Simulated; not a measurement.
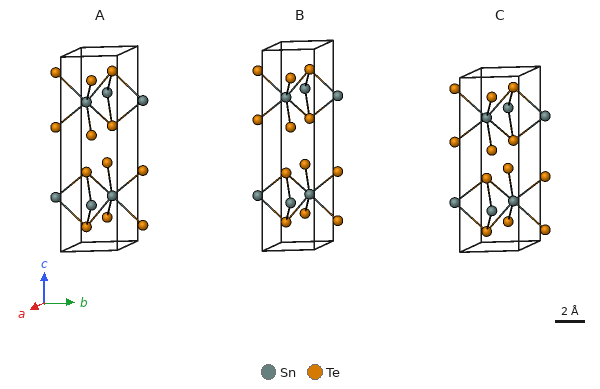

3 geometries from one relaxation of a crystal of SnTe₂ (built on the 2H molybdenite_194 type) (coarse preliminary run), in shuffled order. Style: ball-and-stick. Shown: the cell of the calculation, slightly off an axis.

Case: 2H molybdenite type (P6_3/mmc, No. 194).

Computed with DFT PBE, scalar-relativistic, plane waves, PAW. (plane-wave cutoff 420 eV; k-point mesh 6 × 6 × 2; occupations gaussian; smearing width 0.1 eV; no spin polarisation; cell and atoms relaxed; force threshold 0.04 eV/Å; at most 70 steps)

### Put them in the order of the run, from the start to the converged end.

B, A, C. They are steps 0, 3, 9, at +514 meV per atom, +89.0 meV per atom relative to the last. Over 7 accepted moves (9 points after the start) the energy falls by 514 meV per atom. The largest force component goes from 3.3 to 0.0088 eV/Å. The pressure goes from 17.53 to 0.20 GPa. The line search rejected the trial step at point 6 of the run. The SCF was repeated once at an unchanged geometry on a basis and grid sized afresh for the cell, which shifted the energy by 2.7 meV per atom at most. The largest moves relative to the cell, 0.38 Å, are those of Te atoms. Sn stays in place. The drawn cell changes as follows: a = b 3.709 → 4.200 Å (+13.2 %), c 14.428 → 12.542 Å (−13.1 %); the volume changes by +11.4 %. Among the contacts that change: Te–Te 4.257 → 3.436 Å, Sn–Te 2.777 → 3.092 Å, Te–Te 3.535 → 3.836 Å. Bond angles that change, for instance: Te–Sn–Te 79.1° → 76.7°. The space group stays P6_3/mmc (No. 194). Cost: 41 s on 1 thread of Intel(R) Xeon(R) 6975P-C (Granite Rapids), with other jobs on the host, peak memory 0.53 GiB.
